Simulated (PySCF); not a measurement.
# C₇H₁₂O: runs on many settings

Which settings matter for C₇H₁₂O (`C[C@@H](C=O)C1CCC1`)?

Programs: PySCF 2.14.0, with density-fitted response routines of our own. Each step states its level of theory. These are calculated values for one molecule in the gas phase, unless marked as measured. Atoms are numbered from 0 throughout.

## 1. The molecule as given

20 atoms, charge 0, multiplicity 1; geometry from: GFN2-xTB.

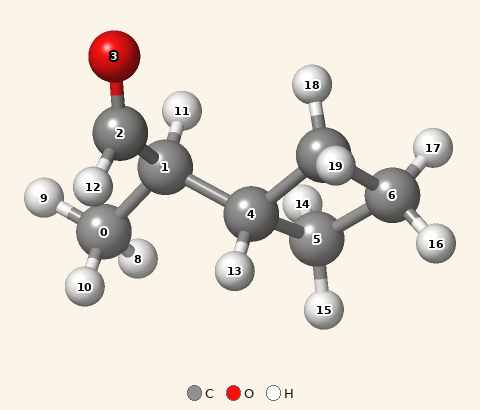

As it starts; carbon grey, oxygen red, hydrogen white, atoms numbered; sticks join atoms by distance.

## 2. Shielding tensors: PBE0/pcSseg-1

Job settings and geometry (Å):

```
{"job": {"kind": "nmr", "xc": "PBE0", "basis": "pcSseg-1", "pop": false, "grid": 4}, "charge": 0, "multiplicity": 1}
C      1.941674    -1.060487    -0.388809
C      1.038850    -0.137273     0.428288
C      1.761878     1.138097     0.759015
O      1.848588     1.629410     1.848645
C     -0.221201     0.232928    -0.361223
C     -1.249005    -0.893592    -0.577782
C     -2.360915     0.043128    -0.081220
C     -1.293486     1.042944     0.388603
H      1.399617    -1.961384    -0.665040
H      2.818223    -1.346738     0.187744
H      2.272140    -0.563675    -1.298766
H      0.745773    -0.628179     1.361491
H      2.215106     1.628162    -0.127034
H      0.069113     0.707257    -1.301177
H     -1.086686    -1.741675     0.084407
H     -1.349272    -1.255888    -1.598621
H     -2.980727     0.430535    -0.886830
H     -3.006556    -0.360286     0.695289
H     -1.144087     1.034496     1.466221
H     -1.424175     2.072897     0.063764
```

With the program's defaults for keys left out, this is: GIAO PBE0/pcSseg-1 NMR shielding, non-relativistic, gas phase.

Run with:

```sh
> OMP_NUM_THREADS=1 python probes_run.py task.json out
```

This one command runs all jobs of the session in turn.

The program printed:

```text
coarse grid: 16128 points
cycle   1  E = -348.5078660405  dE =  1.061e+00  |g| = 7.898e-01  |ddm| = 3.907e+00
cycle   2  E = -348.1728772431  dE =  3.350e-01  |g| = 1.542e+00  |ddm| = 2.048e+00
cycle   3  E = -348.6330161480  dE = -4.601e-01  |g| = 1.736e-01  |ddm| = 1.552e+00
cycle   4  E = -348.6396414876  dE = -6.625e-03  |g| = 6.283e-02  |ddm| = 1.984e-01
cycle   5  E = -348.6405151665  dE = -8.737e-04  |g| = 1.343e-02  |ddm| = 6.478e-02
cycle   6  E = -348.6405523853  dE = -3.722e-05  |g| = 4.424e-03  |ddm| = 1.417e-02
cycle   7  E = -348.6405565594  dE = -4.174e-06  |g| = 1.014e-03  |ddm| = 4.363e-03
final grid: 417016 points
cycle   8  E = -348.7020440258  dE = -3.908e-05  |g| = 1.459e-02  |ddm| = 3.973e-02
cycle   9  E = -348.7019473775  dE =  9.665e-05  |g| = 2.668e-02  |ddm| = 3.039e-02
cycle  10  E = -348.7020875929  dE = -1.402e-04  |g| = 3.160e-03  |ddm| = 2.064e-02
cycle  11  E = -348.7020896923  dE = -2.099e-06  |g| = 2.537e-04  |ddm| = 2.424e-03
cycle  12  E = -348.7020897043  dE = -1.193e-08  |g| = 1.253e-04  |ddm| = 3.914e-04
cycle  13  E = -348.7020897079  dE = -3.610e-09  |g| = 2.767e-05  |ddm| = 1.311e-04
cycle  14  E = -348.7020897081  dE = -1.743e-10  |g| = 6.646e-06  |ddm| = 2.884e-05
converged SCF energy = -348.7020897081

GIAO shielding tensors (ppm)
atom      isotropic    diamagn.    paramagn.     s11        s22        s33       span
  0 C      173.812     246.796     -72.983    160.395    173.900    187.142     26.748
  1 C      126.792     248.565    -121.773     99.961    127.785    152.630     52.669
  2 C      -22.273     249.773    -272.046   -119.276    -27.902     80.361    199.637
  3 O     -361.793     397.758    -759.551   -978.984   -446.092    339.697   1318.682
  4 C      151.860     250.390     -98.530    137.189    152.683    165.709     28.520
  5 C      159.837     248.680     -88.842    148.724    149.793    180.994     32.270
  6 C      170.199     252.276     -82.077    160.158    167.780    182.659     22.501
  7 C      161.345     249.245     -87.899    149.718    152.001    182.317     32.599
  8 H       30.527      30.439       0.088     26.058     30.295     35.227      9.169
  9 H       30.751      28.825       1.926     25.843     27.955     38.455     12.612
 10 H       30.839      30.419       0.421     26.409     29.181     36.928     10.519
 11 H       29.858      33.780      -3.922     27.564     29.753     32.256      4.691
 12 H       22.173      29.331      -7.158     18.924     21.512     26.082      7.159
 13 H       29.497      34.188      -4.691     26.098     29.947     32.446      6.348
 14 H       29.912      32.003      -2.091     26.543     29.481     33.711      7.168
 15 H       29.447      31.086      -1.639     25.662     27.435     35.242      9.580
 16 H       29.682      30.363      -0.681     26.647     26.901     35.498      8.851
 17 H       29.827      29.933      -0.106     26.002     26.748     36.730     10.729
 18 H       29.817      32.107      -2.290     26.014     29.354     34.082      8.068
 19 H       29.793      31.103      -1.310     26.199     27.330     35.849      9.649
```

It took 55 s on 1 thread of Arm Neoverse V2, shared host; peak memory 0.91 GiB.

The references, computed at this level on geometries of the same kind, shield at (ppm): 1H TMS 31.72, 13C TMS 186.9, 17O H2O 336.1. Their shielding less the atom's gives the shift. The references are single molecules in the gas phase, so shifts against H2O, NH3, PH3, H3PO4 or CFCl3 are not on the usual liquid scales and can be off by tens of ppm. Atoms listed in one row are averaged.

```
      atoms                              environment  σ (ppm)  δ (ppm)  δ scaled to CDCl3
         C2                 aldehyde carbonyl carbon    -22.3    209.2              202.3
         C1                   sp3 CH α to a carbonyl    126.8     60.1               56.8
         C4                         sp3 CH in a ring    151.9     35.1               32.3
         C5                        sp3 CH2 in a ring    159.8     27.1               24.5
         C7                        sp3 CH2 in a ring    161.3     25.6               23.1
         C6                        sp3 CH2 in a ring    170.2     16.7               14.4
         C0                            methyl carbon    173.8     13.1               10.9
        H12  hydrogen on an aldehyde carbonyl carbon    22.17     9.54               9.10
        H15         hydrogen on an sp3 CH2 in a ring    29.45     2.27               2.25
        H13          hydrogen on an sp3 CH in a ring    29.50     2.22               2.20
        H16         hydrogen on an sp3 CH2 in a ring    29.68     2.04               2.02
        H19         hydrogen on an sp3 CH2 in a ring    29.79     1.92               1.92
        H18         hydrogen on an sp3 CH2 in a ring    29.82     1.90               1.90
        H17         hydrogen on an sp3 CH2 in a ring    29.83     1.89               1.89
        H11    hydrogen on an sp3 CH α to a carbonyl    29.86     1.86               1.86
        H14         hydrogen on an sp3 CH2 in a ring    29.91     1.81               1.81
H8, H9, H10              hydrogen on a methyl carbon    30.71     1.01               1.06
         O3                          aldehyde oxygen   -361.8    697.9                  –
```

The scaled column applies a straight-line fit of computed shieldings to shifts measured in CDCl3 (root-mean-square error 0.16 ppm for H, 1.9 ppm for C).

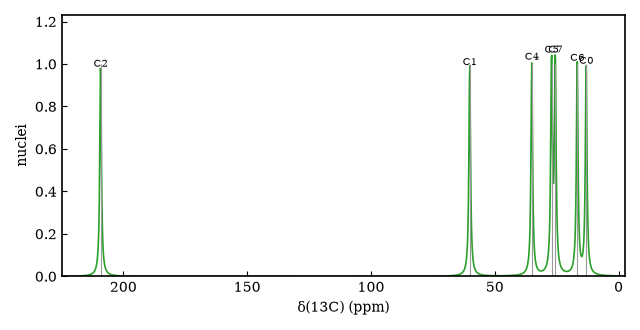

13C lines at the computed shifts, without couplings. Lines are broadened to a width of 0.78 ppm (Lorentzian).

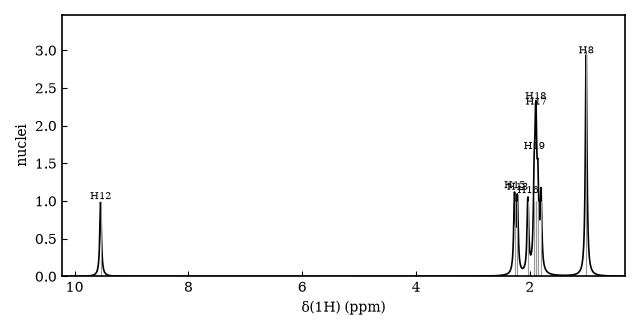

1H lines at the computed shifts, without couplings. Lines are broadened to a width of 0.03 ppm (Lorentzian).

Ring of atoms C4, C5, C6, C7: NICS(0) 0.8, NICS(1) 0.0, NICS(1)zz 4.7 ppm (means of both faces).

## 3. NMR shieldings: B3LYP/6-311G**

Settings changed since step 2:

```diff
@@ -1,2 +1,2 @@
-{"job": {"kind": "nmr", "xc": "PBE0", "basis": "pcSseg-1", "pop": false, "grid": 4}, "charge": 0, "multiplicity": 1}
+{"job": {"kind": "nmr", "xc": "B3LYP", "basis": "6-311G**", "pop": false, "grid": 3, "scf": {"guess": "atom"}}, "charge": 0, "multiplicity": 1}
 C      1.941674    -1.060487    -0.388809
```

With the program's defaults for keys left out, this is: GIAO B3LYP/6-311G** NMR shielding, non-relativistic, gas phase.

The program printed:

```text
final grid: 230608 points
cycle   1  E = -348.7187091129  dE =  2.540e+00  |g| = 1.485e+00  |ddm| = 3.559e+00
cycle   2  E = -348.2143055766  dE =  5.044e-01  |g| = 2.078e+00  |ddm| = 3.407e+00
cycle   3  E = -349.2261193740  dE = -1.012e+00  |g| = 3.507e-01  |ddm| = 2.530e+00
cycle   4  E = -349.2453168833  dE = -1.920e-02  |g| = 1.712e-01  |ddm| = 3.190e-01
cycle   5  E = -349.2506168818  dE = -5.300e-03  |g| = 4.812e-02  |ddm| = 1.564e-01
cycle   6  E = -349.2511213501  dE = -5.045e-04  |g| = 9.703e-03  |ddm| = 4.496e-02
cycle   7  E = -349.2511411980  dE = -1.985e-05  |g| = 2.157e-03  |ddm| = 8.691e-03
cycle   8  E = -349.2511422213  dE = -1.023e-06  |g| = 6.331e-04  |ddm| = 2.494e-03
cycle   9  E = -349.2511423097  dE = -8.837e-08  |g| = 1.052e-04  |ddm| = 5.430e-04
cycle  10  E = -349.2511423120  dE = -2.277e-09  |g| = 3.990e-05  |ddm| = 1.458e-04
cycle  11  E = -349.2511423123  dE = -3.546e-10  |g| = 1.022e-05  |ddm| = 3.995e-05
converged SCF energy = -349.2511423123

GIAO shielding tensors (ppm)
atom      isotropic    diamagn.    paramagn.     s11        s22        s33       span
  0 C      172.222     244.826     -72.603    158.374    172.027    186.267     27.892
  1 C      122.628     246.124    -123.496     95.849    123.480    148.555     52.706
  2 C      -19.739     250.452    -270.191   -116.303    -20.815     77.901    194.204
  3 O     -350.814     395.592    -746.406   -953.058   -438.337    338.952   1292.010
  4 C      147.823     245.508     -97.685    133.069    148.539    161.860     28.791
  5 C      157.179     245.970     -88.791    145.402    147.514    178.620     33.218
  6 C      167.609     248.083     -80.473    157.342    164.663    180.823     23.481
  7 C      158.772     246.332     -87.560    147.207    149.106    180.002     32.795
  8 H       31.075      30.527       0.548     26.914     31.074     35.237      8.324
  9 H       31.290      29.429       1.861     26.696     28.761     38.412     11.716
 10 H       31.373      30.624       0.749     27.270     29.906     36.944      9.674
 11 H       30.209      33.506      -3.297     28.071     30.366     32.189      4.118
 12 H       22.484      29.394      -6.910     19.075     22.026     26.351      7.276
 13 H       29.880      33.243      -3.363     26.755     30.458     32.428      5.673
 14 H       30.390      32.088      -1.698     27.099     30.303     33.769      6.670
 15 H       29.883      31.165      -1.281     26.362     28.211     35.077      8.715
 16 H       30.173      30.629      -0.456     27.259     27.797     35.463      8.205
 17 H       30.274      30.145       0.129     26.857     27.348     36.618      9.761
 18 H       30.277      32.148      -1.871     26.626     30.129     34.074      7.448
 19 H       30.213      31.142      -0.929     26.823     28.061     35.755      8.932
```

It took 47 s on 1 thread of Arm Neoverse V2, shared host; peak memory 0.93 GiB.

Key values: δ C2 205.4, C1 63.0, C4 37.8, C5 28.5, H12 9.76, H13 2.36 ppm.

(Part 1 of 2 ends here.)
